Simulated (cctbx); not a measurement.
# What bonding does to the structure factors of Ca₃BiN

Ca₃BiN in the cubic space group Pm3̄m, with a = 4.916 Å. Static structure factors of the conventional cell, from a PBE density from GPAW (a 550 eV cutoff and 5 × 5 × 5 k-points), are set against those of free spherical atoms at the same places. The geometry is the one relaxed with PBE.

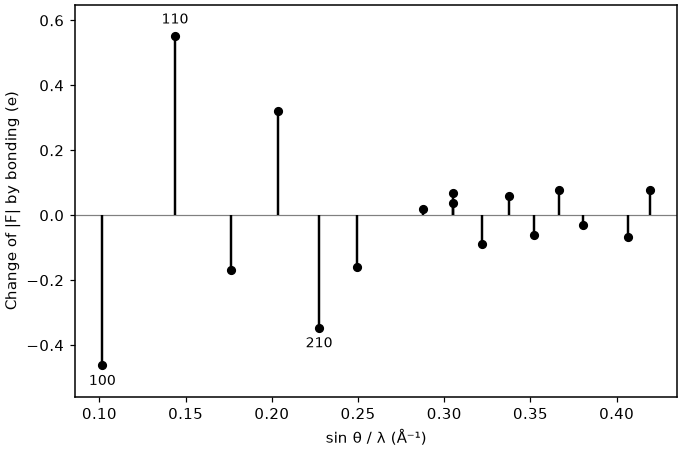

Among the reflections shown the largest change is on 110: |F| goes from 64.36 to 64.91 e, a change of +0.9 %. Past 0.29 Å⁻¹ no reflection shown changes by more than 0.09 e. The outer electrons, which bonding moves, are spread out in space, so they scatter to low angles; the compact cores rule the rest.

| reflection | d (Å) | free atoms (e) | crystal (e) | change (e) |
| --- | --- | --- | --- | --- |
| 100 | 4.916 | 54.80 | 54.34 | −0.462 |
| 110 | 3.476 | 64.36 | 64.91 | 0.552 |
| 111 | 2.838 | 112.14 | 111.97 | −0.169 |
| 200 | 2.458 | 117.02 | 117.34 | 0.322 |
| 210 | 2.199 | 50.28 | 49.93 | −0.346 |
| 211 | 2.007 | 57.10 | 56.94 | −0.160 |
| 220 | 1.738 | 102.72 | 102.74 | 0.020 |
| 221 | 1.639 | 47.28 | 47.31 | 0.037 |

The run says nothing on whether this crystal structure is the stable one.

Values given without a source come from calculations.

Measured cost of this study's runs, whether or not they are used above (Ca3BiN), on shared hosts:

| program | run | level | atoms | k-mesh | cutoff | hardware | wall time |
| --- | --- | --- | --- | --- | --- | --- | --- |
| GPAW | SCF and density | PBE | 5 | 5×5×5 | 550 eV | 4 MPI ranks of AMD EPYC 7B13 (Zen 3) | 11 s |
| cctbx | structure factors | – | – | – | – | 1 thread of AMD EPYC 7B13 (Zen 3) | 0.65 s |

Each time is that of one step. Some steps read the files of earlier runs, which need not all be listed here.
